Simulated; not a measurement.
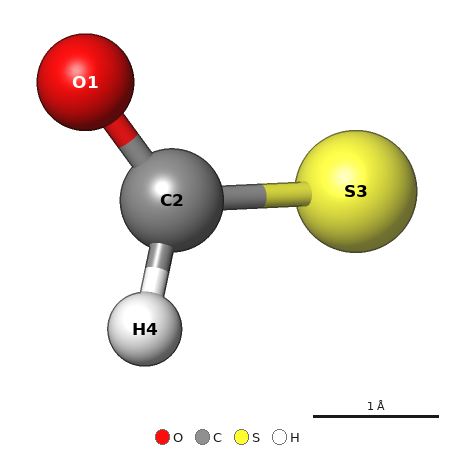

The view is orthographic, and the bar gives the scale. State: neutral, doublet. The computed structure is the end point of a PBE0-D4/def2-TZVP optimisation. No frequency run is at hand to confirm it as a minimum.

Give an XYZ file in the frame of the picture: x to the right, y up, z towards the viewer, origin at the mean of the atomic positions.

```xyz
4
CHOS
O   -0.83   0.95   0.34
C   -0.14   0.00   0.09
S    1.33   0.07  -0.86
H   -0.36  -1.03   0.44
```

The PBE0-D4/def2-TZVP run behind this (4 atoms in its input) took 37 s of wall time on 2 threads of Arm Neoverse V1. The host was shared with other jobs. The program was a development build.
